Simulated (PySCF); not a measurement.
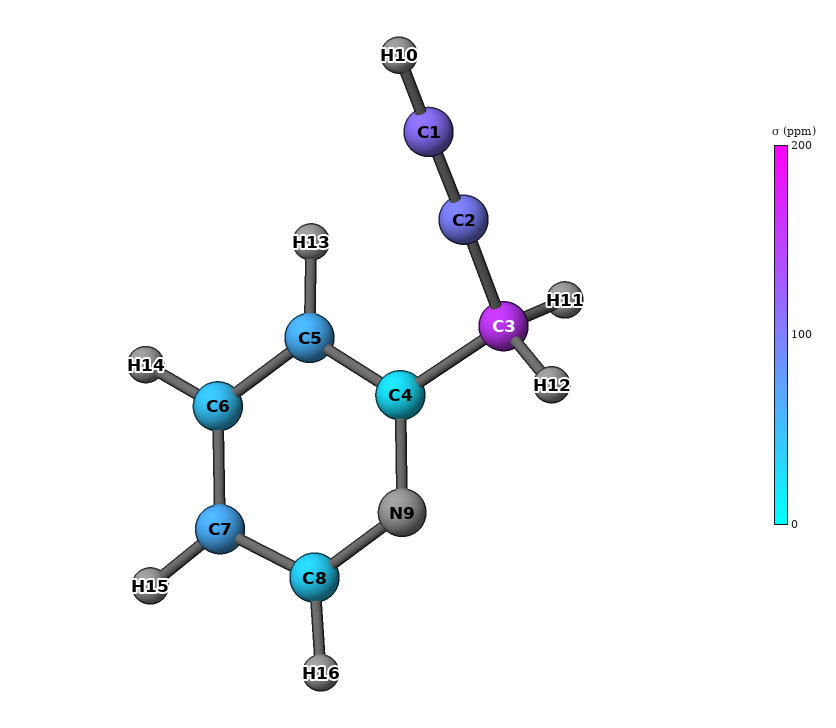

Atoms are coloured by their isotropic NMR shieldings (C only, the others grey). Geometry: an end point of a reaction path computed with GFN2-xTB. Level of theory: GIAO PBE0/pcSseg-1 NMR shielding, non-relativistic, gas phase (PySCF 2.14.0).

Give the isotropic NMR shieldings of the C atoms atom by atom.

```
atom  σ (ppm)
  C1    110.7
  C2     98.6
  C3    155.3
  C4     22.5
  C5     58.0
  C6     44.5
  C7     60.3
  C8     32.4
```

Cost: the PBE0/pcSseg-1 NMR shielding run behind this (16 atoms in its input) took 33 s of wall time on one thread of Intel Xeon Platinum 8488C, with a peak memory of 0.84 GiB. The host was shared with other jobs.
